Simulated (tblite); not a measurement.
**Run report: C$_{6}$H$_{8}$FO, geometry relaxation (part 1 of 2)**

System: C$_{6}$H$_{8}$FO, multiplicity 2.
Method: GFN2-xTB geometry optimisation, gas phase (tblite 0.8.0).

It belongs to a series of runs on one base structure; here: H removed from sp3 C.

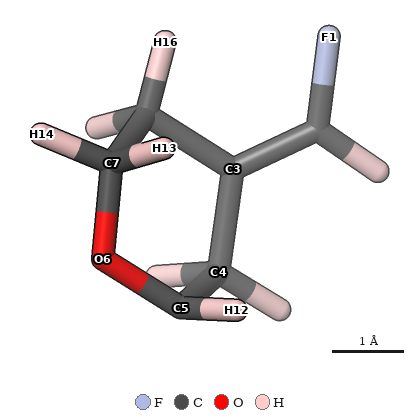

Fig. 1: The starting structure (stick view, seen at a tilt; atoms are numbered from 1 in the order of the input). Bond lengths as drawn: C–C 1.34 to 1.52 Å, C–F 1.35 Å, C–H 1.08 to 1.13 Å and C–O 1.36 to 1.38 Å.

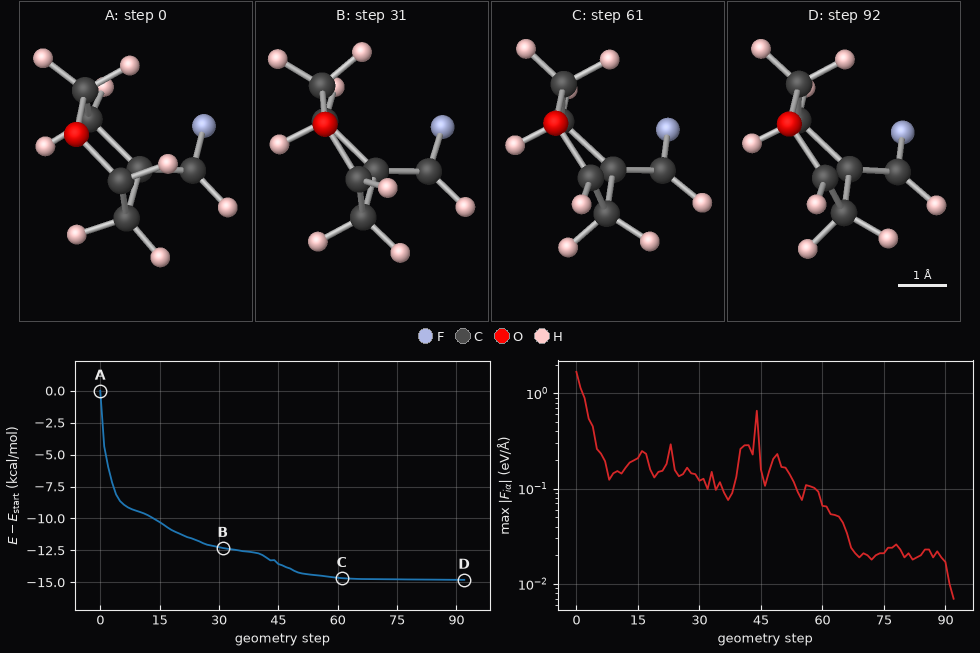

Fig. 2: Frames of the relaxation (ball-and-stick view, seen at a tilt) above the curves, on which the letters mark them (steps are counted from 0).

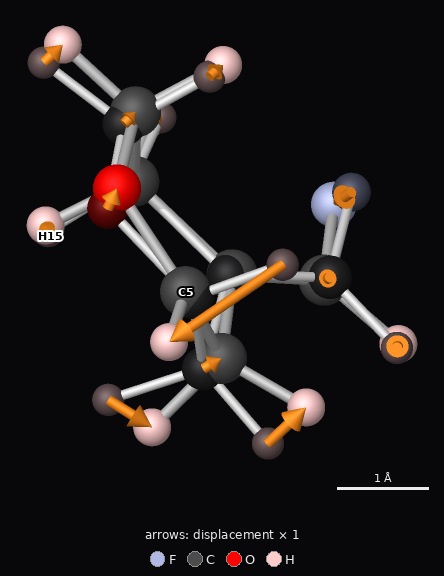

Fig. 3: Start (faint) and end (solid) with the displacements as orange arrows, at true length (ball-and-stick view, seen at a tilt). The two geometries are laid on each other by the best rigid fit. H12 moves most after the best rigid fit: 1.61 Å. By element the largest moves are H 1.61 Å, F 0.39 Å, O 0.25 Å, C 0.23 Å. Distances before and after: C5–H12 1.113 → 1.077 Å, O6–C7 1.376 → 1.409 Å, C4–H11 1.127 → 1.104 Å, C7–H14 1.115 → 1.093 Å. Among the angles that change: C4–C5–O6 111.0° → 122.0°, C4–C5–H12 111.7° → 119.1°, C3–C4–C5 104.7° → 111.6°. After 92 geometry steps the energy has fallen by 14.8 kcal/mol. Largest force component: 1.7 eV/Å at the start, 0.007 eV/Å at the end. (Atoms are counted from 1 in the order of the input.)

The input and output of the run follow.

The input
```
{"job": {"kind": "relax", "xc": "GFN2-xTB", "basis": "xTB"}, "charge": 0, "multiplicity": 2}
F     -0.551300     2.753800    -0.635100
C     -1.153500     1.546000    -0.535200
C     -0.556900     0.529300     0.093800
C     -1.207100    -0.818500     0.212400
C     -0.255400    -1.765900    -0.481700
O      0.994300    -1.676400     0.049700
C      1.601900    -0.441800     0.021300
C      0.805000     0.647400     0.728500
H     -2.134700     1.423100    -0.972900
H     -2.237400    -0.857800    -0.137400
H     -1.115100    -1.076300     1.306100
H     -0.290300    -1.645900    -1.587900
H      1.705500    -0.113900    -1.012600
H      2.575100    -0.526000     0.559400
H      0.640700     0.377200     1.799400
H      1.171900     1.654900     0.580700
```

The first line tells a small driver script what to run in tblite; the rest is the geometry in Å.

Command:
```bash
OMP_NUM_THREADS=1 python <driver script> task.json out
```

The program's output
```
step      E/eV     max force
  0    -696.90527    1.900
  1    -697.09406    1.164
  2    -697.16384    0.977
  3    -697.21704    0.594
  4    -697.25740    0.498
  5    -697.27982    0.320
  6    -697.29227    0.305
  7    -697.30133    0.203
  8    -697.30756    0.169
  9    -697.31227    0.189
 10    -697.31665    0.200
 11    -697.32149    0.201
 12    -697.32762    0.199
 13    -697.33512    0.207
 14    -697.34312    0.203
 15    -697.35109    0.245
 16    -697.35989    0.278
 17    -697.36942    0.237
 18    -697.37788    0.207
 19    -697.38442    0.194
 20    -697.39017    0.185
 21    -697.39633    0.198
 22    -697.40231    0.193
 23    -697.40595    0.319
 24    -697.41121    0.187
 25    -697.41640    0.173
 26    -697.42289    0.191
 27    -697.42790    0.168
 28    -697.43069    0.150
 29    -697.43343    0.147
 30    -697.43624    0.138
 31    -697.43911    0.139
 32    -697.44146    0.100
 33    -697.44324    0.176
 34    -697.44511    0.117
 35    -697.44728    0.134
 36    -697.44983    0.114
 37    -697.45108    0.087
 38    -697.45255    0.118
 39    -697.45477    0.148
 40    -697.45734    0.360
 41    -697.46312    0.293
 42    -697.47183    0.326
 43    -697.48109    0.275
 44    -697.48031    0.707
 45    -697.49346    0.171
 46    -697.49795    0.142
 47    -697.50439    0.175
 48    -697.50881    0.205
 49    -697.51653    0.232
 50    -697.52223    0.170
 51    -697.52554    0.168
 52    -697.52754    0.193
 53    -697.52930    0.122
 54    -697.53078    0.100
 55    -697.53211    0.086
 56    -697.53349    0.114
 57    -697.53535    0.118
 58    -697.53706    0.111
 59    -697.53871    0.103
 60    -697.54020    0.080
 61    -697.54149    0.083
 62    -697.54239    0.075
 63    -697.54301    0.065
 64    -697.54356    0.066
 65    -697.54413    0.054
 66    -697.54447    0.037
 67    -697.54461    0.027
 68    -697.54470    0.024
 69    -697.54478    0.022
 70    -697.54489    0.026
 71    -697.54503    0.024
 72    -697.54515    0.020
 73    -697.54526    0.025
 74    -697.54536    0.026
 75    -697.54548    0.030
 76    -697.54563    0.031
 77    -697.54581    0.029
 78    -697.54595    0.029
 79    -697.54604    0.024
 80    -697.54611    0.024
 81    -697.54621    0.024
 82    -697.54631    0.022
 83    -697.54640    0.023
 84    -697.54649    0.022
 85    -697.54659    0.028
 86    -697.54671    0.029
 87    -697.54684    0.023
 88    -697.54696    0.024
 89    -697.54705    0.022
 90    -697.54713    0.018
 91    -697.54718    0.012
 92    -697.54720    0.009
```

Trajectory as extended XYZ (Å, eV, eV/Å), 30 of the 93 frames kept, from step=0 to step=92
```
16
Properties=species:S:1:pos:R:3:forces:R:3 step=0 energy=-696.90527
F    -0.5513    2.7538   -0.6351   -0.4210  -0.1680  -0.1490
C    -1.1535    1.5460   -0.5352    0.3120  -0.8550   0.3290
C    -0.5569    0.5293    0.0938   -0.6130   1.1530  -0.2010
C    -1.2071   -0.8185    0.2124    0.4540  -0.6320   1.3610
C    -0.2554   -1.7659   -0.4817   -0.1490   1.6400  -0.8080
O     0.9943   -1.6764    0.0497   -0.0830  -1.6670   0.2960
C     1.6019   -0.4418    0.0213    1.3290   1.1360   0.6350
C     0.8050    0.6474    0.7285   -1.6810  -0.7790   0.4230
H    -2.1347    1.4231   -0.9729    0.1260   0.5500  -0.1620
H    -2.2374   -0.8578   -0.1374    0.2050   0.0010   0.0140
H    -1.1151   -1.0763    1.3061   -0.5860   0.0820  -0.7720
H    -0.2903   -1.6459   -1.5879    0.0330  -0.5960   0.4350
H     1.7055   -0.1139   -1.0126    0.4910   0.0390  -0.3570
H     2.5751   -0.5260    0.5594   -0.3320  -0.2330  -0.6890
H     0.6407    0.3772    1.7994    0.5510   0.4110  -0.5270
H     1.1719    1.6549    0.5807    0.3630  -0.0790   0.1720
16
Properties=species:S:1:pos:R:3:forces:R:3 step=3 energy=-697.21704
F    -0.5747    2.7448   -0.6452   -0.1040   0.0600  -0.1460
C    -1.1587    1.5351   -0.5384   -0.1660  -0.0190  -0.0390
C    -0.5866    0.5414    0.1095   -0.2860   0.1230   0.2520
C    -1.2007   -0.8271    0.2438   -0.0640   0.2540  -0.0570
C    -0.2466   -1.6880   -0.4991    0.2970   0.0640   0.0640
O     0.9998   -1.7258    0.0548    0.1490   0.5420  -0.1910
C     1.6241   -0.4161    0.0349   -0.1730  -0.4280  -0.0950
C     0.7559    0.6337    0.7323    0.2650  -0.1220  -0.0430
H    -2.1300    1.4547   -0.9841   -0.2110   0.2910  -0.2440
H    -2.2176   -0.8596   -0.1318   -0.0390  -0.0860  -0.0460
H    -1.1456   -1.0812    1.2935   -0.2720  -0.2370   0.3370
H    -0.2904   -1.6763   -1.5809   -0.0300  -0.2220  -0.1370
H     1.7347   -0.1148   -1.0194    0.2630  -0.0740   0.1450
H     2.5798   -0.5379    0.5343    0.1920  -0.0280  -0.0910
H     0.6661    0.3945    1.7894    0.1540   0.0600   0.1930
H     1.1830    1.6319    0.5951    0.0280  -0.1800   0.0970
16
Properties=species:S:1:pos:R:3:forces:R:3 step=6 energy=-697.29227
F    -0.5952    2.7459   -0.6656    0.0180   0.0400  -0.1040
C    -1.1804    1.5356   -0.5448   -0.0840   0.0940   0.0600
C    -0.6173    0.5583    0.1437    0.1330   0.0420   0.0310
C    -1.2055   -0.8167    0.2582   -0.0490  -0.0860   0.0510
C    -0.2272   -1.6466   -0.5041   -0.1890  -0.2010   0.0430
O     1.0175   -1.7089    0.0391   -0.0530  -0.0830  -0.1320
C     1.6284   -0.4310    0.0330    0.1950   0.2330   0.0280
C     0.7557    0.6198    0.7348    0.0630   0.0530   0.1220
H    -2.1491    1.4972   -1.0130   -0.0720   0.0390  -0.0420
H    -2.2134   -0.8700   -0.1356   -0.0900  -0.0590  -0.0930
H    -1.1875   -1.1062    1.3130   -0.1050  -0.0940  -0.0620
H    -0.2939   -1.7129   -1.5861   -0.0580  -0.0740   0.0720
H     1.7746   -0.1211   -1.0107    0.0990   0.0590  -0.0520
H     2.5990   -0.5461    0.5151    0.0370   0.0160   0.0700
H     0.6936    0.4058    1.8027    0.0640  -0.0950   0.0680
H     1.1931    1.6058    0.6089    0.0930   0.1160  -0.0610
16
Properties=species:S:1:pos:R:3:forces:R:3 step=10 energy=-697.31665
F    -0.6003    2.7495   -0.6897    0.0110  -0.0400  -0.0010
C    -1.1938    1.5442   -0.5320    0.0620  -0.0310   0.0120
C    -0.6173    0.5661    0.1541   -0.0160  -0.0330   0.0060
C    -1.2156   -0.8189    0.2615    0.0260   0.0320  -0.0490
C    -0.2413   -1.6625   -0.4943    0.0870   0.0550   0.0000
O     1.0199   -1.7031    0.0114    0.0670   0.1020  -0.0130
C     1.6444   -0.4142    0.0331   -0.0690  -0.0730  -0.0330
C     0.7655    0.6281    0.7464   -0.0120  -0.0170  -0.0890
H    -2.1587    1.5146   -1.0211    0.0730  -0.0610   0.1220
H    -2.2206   -0.8803   -0.1503    0.0410   0.0400  -0.0340
H    -1.2202   -1.1293    1.3102   -0.0550   0.0250  -0.0260
H    -0.3123   -1.7408   -1.5751   -0.1530  -0.1200   0.0460
H     1.8060   -0.1082   -1.0123    0.0430   0.0940   0.0770
H     2.6121   -0.5462    0.5237   -0.0980   0.0130   0.0250
H     0.7151    0.3947    1.8152    0.0330   0.0250  -0.0980
H     1.2096    1.6151    0.6079   -0.0420  -0.0110   0.0560
16
Properties=species:S:1:pos:R:3:forces:R:3 step=13 energy=-697.33512
F    -0.6009    2.7440   -0.7137    0.1240   0.0250   0.0980
C    -1.1909    1.5459   -0.5145    0.0040   0.0230  -0.1470
C    -0.6179    0.5637    0.1616    0.1340   0.0880   0.1100
C    -1.2202   -0.8168    0.2552    0.0440  -0.0130   0.0840
C    -0.2423   -1.6667   -0.4831    0.0010   0.0200  -0.1230
O     1.0323   -1.6883   -0.0214    0.0300   0.0450  -0.0660
C     1.6492   -0.4009    0.0288    0.1100   0.0310  -0.0180
C     0.7682    0.6369    0.7410    0.0970  -0.1380   0.0370
H    -2.1509    1.5148   -0.9980   -0.1820  -0.0950   0.0250
H    -2.2159   -0.8801   -0.1737   -0.0060   0.0780  -0.1060
H    -1.2643   -1.1443    1.2961    0.0230   0.0950   0.0990
H    -0.3666   -1.7977   -1.5513   -0.0500  -0.1880  -0.0270
H     1.8468   -0.0705   -1.0029   -0.0210   0.0070   0.0340
H     2.6047   -0.5435    0.5420   -0.0870   0.0250   0.0050
H     0.7434    0.3868    1.8052   -0.0840   0.0560  -0.0020
H     1.2177    1.6254    0.6173   -0.1390  -0.0590  -0.0050
16
Properties=species:S:1:pos:R:3:forces:R:3 step=16 energy=-697.35989
F    -0.5836    2.7375   -0.7299    0.0080  -0.0290   0.0780
C    -1.1814    1.5454   -0.5096   -0.0160  -0.0530  -0.0170
C    -0.6085    0.5708    0.1807   -0.1020  -0.0230  -0.1200
C    -1.2205   -0.8112    0.2531   -0.0050   0.0580  -0.0310
C    -0.2421   -1.6650   -0.4842   -0.1070   0.0150  -0.0200
O     1.0521   -1.6631   -0.0824   -0.0760  -0.1000  -0.2480
C     1.6650   -0.3809    0.0194    0.0040   0.0220   0.0340
C     0.7818    0.6347    0.7377   -0.1090   0.0920   0.1240
H    -2.1625    1.4994   -0.9572   -0.0100   0.0230   0.0130
H    -2.2027   -0.8643   -0.2197    0.1070   0.1000   0.0230
H    -1.3195   -1.1471    1.2912    0.1120   0.1180   0.0100
H    -0.4493   -1.9096   -1.5197    0.1180  -0.1720   0.0750
H     1.9006   -0.0152   -0.9871   -0.0020  -0.0300  -0.1130
H     2.5877   -0.5371    0.5711    0.2000  -0.0390   0.0300
H     0.7683    0.3834    1.7952   -0.1160  -0.0390   0.2260
H     1.2070    1.6312    0.6301   -0.0050   0.0560  -0.0650
16
Properties=species:S:1:pos:R:3:forces:R:3 step=19 energy=-697.38442
F    -0.5679    2.7301   -0.7226   -0.1260  -0.0090  -0.0130
C    -1.1777    1.5409   -0.5160   -0.0160   0.0250   0.1190
C    -0.6061    0.5735    0.1827    0.0040  -0.0590  -0.0410
C    -1.2171   -0.8010    0.2499    0.0140  -0.0010  -0.0900
C    -0.2516   -1.6620   -0.4936    0.0630  -0.0740   0.0400
O     1.0592   -1.6526   -0.1524    0.0690   0.1080  -0.0700
C     1.6766   -0.3691    0.0175   -0.1000  -0.0480   0.0260
C     0.7806    0.6357    0.7509   -0.0370   0.0210  -0.0190
H    -2.1758    1.4890   -0.9296    0.1290   0.1310  -0.0610
H    -2.1839   -0.8364   -0.2475   -0.0680   0.0220   0.0850
H    -1.3324   -1.1257    1.2929    0.0920   0.0440  -0.0950
H    -0.4859   -2.0083   -1.4919    0.0290  -0.1000   0.1090
H     1.9282    0.0132   -0.9853   -0.0100  -0.0070   0.1170
H     2.5940   -0.5378    0.5883   -0.0180  -0.0640  -0.1290
H     0.7604    0.3812    1.8143   -0.0750   0.0160  -0.0290
H     1.1917    1.6381    0.6309    0.0490  -0.0030   0.0500
16
Properties=species:S:1:pos:R:3:forces:R:3 step=22 energy=-697.40231
F    -0.5773    2.7285   -0.7222    0.0370   0.1820   0.0530
C    -1.1803    1.5440   -0.4995   -0.0210   0.1090  -0.0620
C    -0.6032    0.5698    0.1774    0.1020   0.1010   0.0520
C    -1.2136   -0.7969    0.2340    0.0630  -0.0670   0.0130
C    -0.2528   -1.6766   -0.4928    0.0270  -0.0010   0.0600
O     1.0722   -1.6330   -0.2147    0.0130  -0.0680   0.1080
C     1.6742   -0.3625    0.0204    0.0790   0.0550  -0.0320
C     0.7757    0.6407    0.7600    0.0950  -0.1220  -0.0540
H    -2.1678    1.5062   -0.9245   -0.0950   0.0100  -0.0970
H    -2.1838   -0.8167   -0.2537   -0.0800  -0.0610   0.0090
H    -1.3292   -1.1082    1.2781    0.0280  -0.0510   0.0310
H    -0.5056   -2.0956   -1.4513   -0.0390  -0.1450  -0.0320
H     1.9488    0.0351   -0.9678   -0.0230   0.1390   0.0280
H     2.5978   -0.5498    0.5807   -0.1360  -0.0450  -0.0380
H     0.7445    0.3805    1.8250   -0.0410   0.0540  -0.1290
H     1.1927    1.6434    0.6395   -0.0120  -0.0900   0.0920
16
Properties=species:S:1:pos:R:3:forces:R:3 step=25 energy=-697.41640
F    -0.5800    2.7435   -0.7163    0.0010   0.0910   0.0920
C    -1.1808    1.5548   -0.4946    0.0200   0.0440  -0.0590
C    -0.5975    0.5763    0.1755   -0.0900   0.0360  -0.1300
C    -1.2075   -0.7969    0.2242   -0.0160   0.0680   0.0080
C    -0.2501   -1.6868   -0.4949   -0.0410   0.0950   0.1080
O     1.0813   -1.6236   -0.2473   -0.0060  -0.0940   0.0540
C     1.6766   -0.3572    0.0151   -0.0190  -0.0280  -0.0420
C     0.7800    0.6350    0.7585   -0.0690   0.0510  -0.0180
H    -2.1694    1.5170   -0.9265    0.0180   0.0020  -0.0220
H    -2.1857   -0.8095   -0.2577    0.0690  -0.0880   0.0260
H    -1.3279   -1.1023    1.2709    0.0300  -0.0560   0.0210
H    -0.5235   -2.1680   -1.4159   -0.0080  -0.1350  -0.0460
H     1.9634    0.0672   -0.9535   -0.0050   0.1160  -0.1280
H     2.5884   -0.5625    0.5758    0.0500  -0.0420   0.0850
H     0.7328    0.3840    1.8197    0.0000  -0.0770   0.0300
H     1.1924    1.6380    0.6556    0.0680   0.0170   0.0210
16
Properties=species:S:1:pos:R:3:forces:R:3 step=29 energy=-697.43343
F    -0.5901    2.7837   -0.6793   -0.0070   0.0130   0.0680
C    -1.1806    1.5821   -0.5010    0.0110  -0.0130  -0.0240
C    -0.5986    0.5895    0.1480    0.0510   0.0110   0.0680
C    -1.1985   -0.7872    0.2099    0.0030  -0.0270   0.0000
C    -0.2514   -1.6942   -0.4978    0.0230   0.0170  -0.0550
O     1.0883   -1.6189   -0.2854    0.0020   0.0750   0.0110
C     1.6748   -0.3554    0.0020    0.0070   0.0660   0.0330
C     0.7711    0.6339    0.7558    0.0480  -0.0130   0.0060
H    -2.1641    1.5417   -0.9430   -0.0010   0.0330  -0.0370
H    -2.1819   -0.8158   -0.2525   -0.0290  -0.0680  -0.0570
H    -1.3024   -1.0931    1.2616    0.0000   0.0500   0.0000
H    -0.5322   -2.2903   -1.3494   -0.0360  -0.0050   0.0780
H     1.9703    0.1191   -0.9493   -0.0360  -0.1420   0.0160
H     2.5808   -0.5894    0.5711   -0.0470   0.1080  -0.0140
H     0.7020    0.3717    1.8163    0.0110  -0.1010  -0.0730
H     1.2052    1.6315    0.6816    0.0010  -0.0050  -0.0180
16
Properties=species:S:1:pos:R:3:forces:R:3 step=32 energy=-697.44146
F    -0.5972    2.8011   -0.6494    0.0330   0.0120   0.0160
C    -1.1763    1.5893   -0.5088   -0.0300   0.0340   0.0470
C    -0.5988    0.5951    0.1406    0.0010   0.0040   0.0600
C    -1.1975   -0.7836    0.2046    0.0130  -0.0480  -0.0140
C    -0.2493   -1.6865   -0.5019    0.0060  -0.0410  -0.0740
O     1.0893   -1.6104   -0.2854    0.0090  -0.0800   0.0230
C     1.6710   -0.3479    0.0010    0.0310  -0.0160  -0.0520
C     0.7689    0.6375    0.7539    0.0220  -0.0650  -0.0110
H    -2.1564    1.5565   -0.9572   -0.0210   0.0050  -0.0450
H    -2.1815   -0.8378   -0.2568   -0.0010   0.0390  -0.0150
H    -1.2908   -1.0847    1.2598   -0.0340   0.0590  -0.0130
H    -0.5374   -2.3252   -1.3192    0.0070   0.0160   0.0880
H     1.9622    0.1104   -0.9553    0.0250  -0.0130  -0.0380
H     2.5752   -0.5783    0.5719    0.0040   0.0990  -0.0080
H     0.6957    0.3423    1.8045    0.0120   0.0300  -0.0180
H     1.2154    1.6312    0.6862   -0.0780  -0.0340   0.0530
16
Properties=species:S:1:pos:R:3:forces:R:3 step=35 energy=-697.44728
F    -0.5989    2.8191   -0.6186   -0.0020  -0.0540  -0.0030
C    -1.1763    1.6011   -0.5079   -0.0210   0.0090   0.0850
C    -0.6012    0.6021    0.1393   -0.0520  -0.0390  -0.1170
C    -1.1921   -0.7832    0.1944   -0.0280   0.0590  -0.0390
C    -0.2447   -1.6821   -0.5166    0.0110   0.0080   0.0150
O     1.0966   -1.6112   -0.2993   -0.0030  -0.0180   0.0320
C     1.6715   -0.3445   -0.0094   -0.0300  -0.0790  -0.0480
C     0.7669    0.6302    0.7504   -0.0690   0.0300  -0.0120
H    -2.1526    1.5727   -0.9718    0.0720   0.0070   0.0260
H    -2.1773   -0.8436   -0.2657    0.0130   0.0550  -0.0070
H    -1.2871   -1.0655    1.2552   -0.0320  -0.0380  -0.0280
H    -0.5491   -2.3875   -1.2684    0.0530   0.0140   0.0800
H     1.9672    0.1149   -0.9619    0.0080   0.0170  -0.0660
H     2.5708   -0.5612    0.5705    0.0720   0.0170  -0.0080
H     0.6879    0.3239    1.7945    0.0270  -0.0200   0.0720
H     1.2108    1.6237    0.7038   -0.0200   0.0320   0.0170
16
Properties=species:S:1:pos:R:3:forces:R:3 step=38 energy=-697.45255
F    -0.6024    2.8363   -0.5825    0.0360   0.0040   0.0140
C    -1.1803    1.6186   -0.4952    0.0190  -0.0020  -0.0340
C    -0.6049    0.6047    0.1238    0.0620   0.0120   0.0340
C    -1.1896   -0.7782    0.1771   -0.0220  -0.0070   0.0100
C    -0.2393   -1.6785   -0.5281   -0.0170  -0.0210  -0.0330
O     1.1042   -1.6142   -0.3081   -0.0180   0.0540   0.0620
C     1.6699   -0.3446   -0.0240    0.0320   0.0720   0.0350
C     0.7581    0.6249    0.7462    0.0520  -0.0220   0.0160
H    -2.1387    1.5954   -0.9889   -0.0540  -0.0040   0.0330
H    -2.1756   -0.8449   -0.2762   -0.0280   0.0470  -0.0650
H    -1.2840   -1.0498    1.2423   -0.0420  -0.0730  -0.0320
H    -0.5530   -2.4578   -1.1978    0.0760   0.0120   0.0900
H     1.9697    0.1197   -0.9768   -0.0670  -0.0200   0.0140
H     2.5730   -0.5405    0.5630    0.0020  -0.0420  -0.0740
H     0.6803    0.2985    1.7881   -0.0010   0.0030  -0.0400
H     1.2047    1.6194    0.7257   -0.0310  -0.0130  -0.0280
```

Timing: the GFN2-xTB geometry optimisation behind this (16 atoms in its input) needed 0.52 s of wall time on one thread of Arm Neoverse V1, with a peak memory of 0.18 GiB. The host was shared with other jobs.
